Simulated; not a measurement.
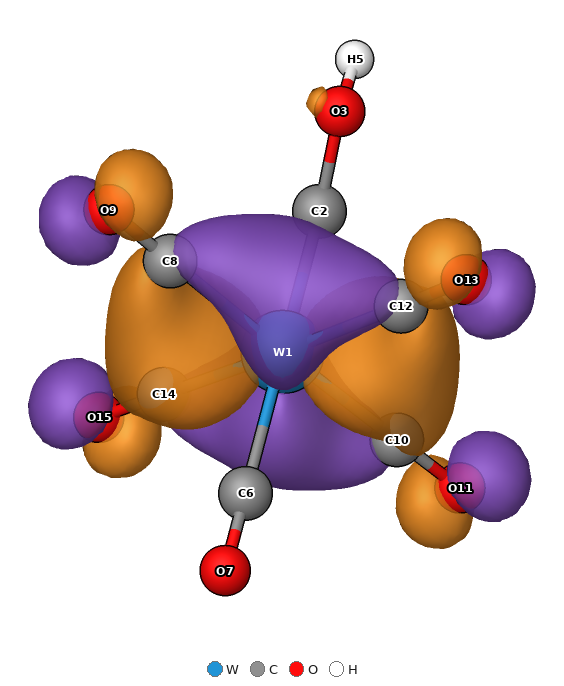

Figure 1: C₆H₂O₆W (W(C(OH)H)(CO)5). The HOMO−1 at ±0.1 Å⁻³ᐟ² (orange and purple are the two phases), seen at an oblique angle.

Geometry: PBE0-D4/def2-SVP; core potentials replace the inner electrons of W; not at a stationary point (largest force 0.5 eV/Å).

The calculation used RKS PBE0-D4/def2-TZVP.

```csv
atom,x (Å),y (Å),z (Å)
W,-0.0414,-0.0461,-0.4296
C,-0.0448,-0.0441,1.6739
O,0.6629,0.7377,2.4603
H,-0.6737,-0.7360,2.2761
H,0.5015,0.5597,3.3992
C,-0.0631,-0.0806,-2.5177
O,-0.0705,-0.0949,-3.6618
C,2.0294,-0.0090,-0.4256
O,3.1724,0.0212,-0.4065
C,-2.1078,-0.0600,-0.3983
O,-3.2524,-0.0729,-0.3709
C,0.0095,2.0236,-0.4325
O,0.0468,3.1666,-0.4217
C,-0.0730,-2.1103,-0.3879
O,-0.0960,-3.2550,-0.3568
```

Where does this orbital lie, and at what energy?

Answer. Its weight (Hirshfeld) is mainly on W1 (about 45 %), C10 (about 10 %), C14 (about 10 %), C8 (about 10 %) and C12 (about 10 %). Its energy is −6.70 eV.

Run time: the PBE0-D4/def2-TZVP single point behind this (15 atoms in its input) took 22 s (wall time) on 4 threads of Arm Neoverse V2. The command was `dft run in.yaml --threads 4 --pin off --events-out ev --progress --plain --max-ram 6963MiB`. The host was shared, and the program was a development build.
